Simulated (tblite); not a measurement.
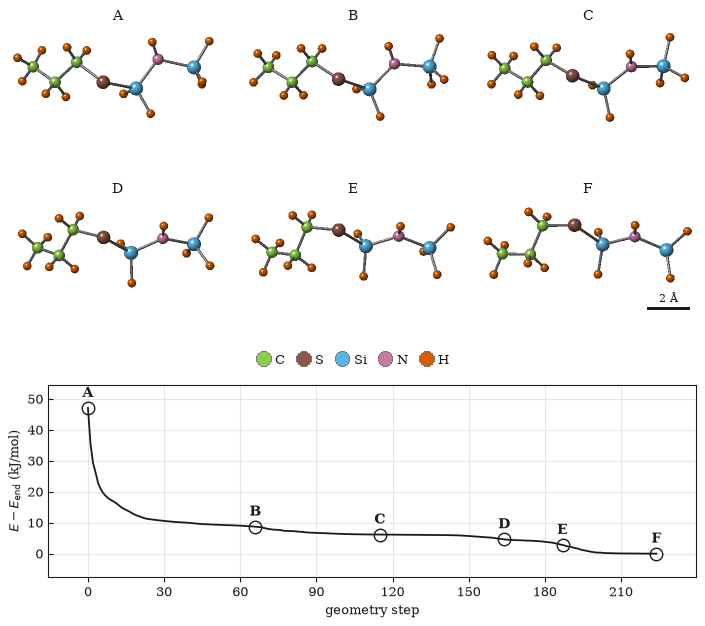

Frames of a relaxation of C3H13NSSi2, marked on the history of the run. Style: ball-and-stick. Shown face on.

The calculation used GFN2-xTB geometry optimisation, gas phase (tblite 0.8.0). 

**Describe the path.**

After 224 geometry steps the energy has fallen by 47.1 kJ/mol. The atom that moves furthest after the best rigid fit is an H atom (1.70 Å). Largest moves by element: H 1.70 Å, S 1.46 Å, Si 0.86 Å, N 0.75 Å, C 0.69 Å. Some distances before and after: N–Si 1.769 → 1.715 Å, N–Si 1.782 → 1.732 Å, C–S 1.795 → 1.824 Å, C–C 1.495 → 1.524 Å. Bond angles that change, for instance: Si–N–Si 113.9° → 127.4°, S–Si–N 113.7° → 104.2°, C–S–Si 108.7° → 101.0°. Among other motions, groups turn about S–Si by about 85°, C–S by about 25°. From step 0 to 66: the N atom moves most (0.42 Å), energy −38.3 kJ/mol. From step 66 to 115: an H atom moves most (0.80 Å), energy −2.55 kJ/mol. From step 115 to 164: an H atom moves most (0.79 Å), energy −1.55 kJ/mol. From step 164 to 187: an H atom moves most (0.66 Å), energy −1.81 kJ/mol. From step 187 to 224: an H atom moves most (0.54 Å), energy −2.81 kJ/mol.

Timing: the GFN2-xTB geometry optimisation behind this (20 atoms in its input) took 2.1 s (wall time) on one thread of Arm Neoverse V1, with a peak memory of 0.18 GiB. The host was shared with other jobs.
